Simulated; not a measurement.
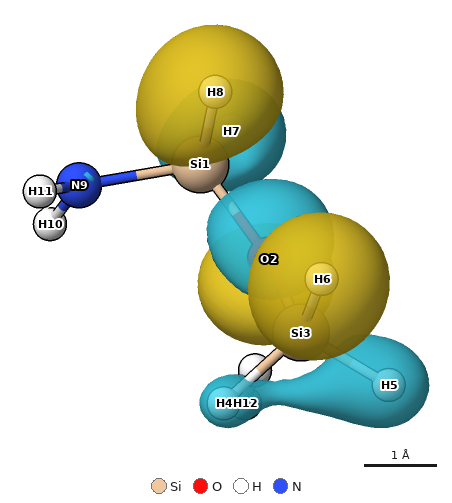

Figure. H₇NOSi₂···H₂. The HOMO−1 at ±0.1 Å⁻³ᐟ² (yellow and cyan are the two phases), seen at an oblique angle.

The calculation used an electronic-structure code, RKS B3LYP-D4/6-31G*.

```yaml
atoms:
  - { symbol: Si, position_ang: [-0.2769, 0.1554, -0.0439] }
  - { symbol: O, position_ang: [-0.3488, -0.2128, 1.5757] }
  - { symbol: Si, position_ang: [-1.3797, -0.3066, 2.8619] }
  - { symbol: H, position_ang: [-2.2398, -1.5196, 2.7694] }
  - { symbol: H, position_ang: [-0.5812, -0.3766, 4.1119] }
  - { symbol: H, position_ang: [-2.2682, 0.8888, 2.9201] }
  - { symbol: H, position_ang: [1.1643, 0.2366, -0.3693] }
  - { symbol: H, position_ang: [-0.9928, 1.4389, -0.2611] }
  - { symbol: N, position_ang: [-0.9938, -0.9838, -1.1146] }
  - { symbol: H, position_ang: [-0.5760, -1.8946, -1.2611] }
  - { symbol: H, position_ang: [-1.9976, -1.0174, -1.2433] }
  - { symbol: H, position_ang: [1.6261, -2.9486, 1.9128] }
  - { symbol: H, position_ang: [1.2472, -2.3106, 1.8700] }
```

**What is the character of this orbital?**

It lies mainly on O2 (about 35 %), Si1 (about 15 %), H8 (about 15 %), H6 (about 10 %) and Si3 (about 10 %). Its energy is −8.23 eV.

The B3LYP-D4/6-31G* relaxation behind this (13 atoms in its input) needed 41 s of wall time on 2 threads of Arm Neoverse V2, with a peak memory of 0.18 GiB. The command was `dft run input.yaml --threads 2 --pin off --max-ram 3072MiB --backend cpu --events-out ev --progress --plain --runs-dir out`. The host was shared with other jobs. The program was a development build.
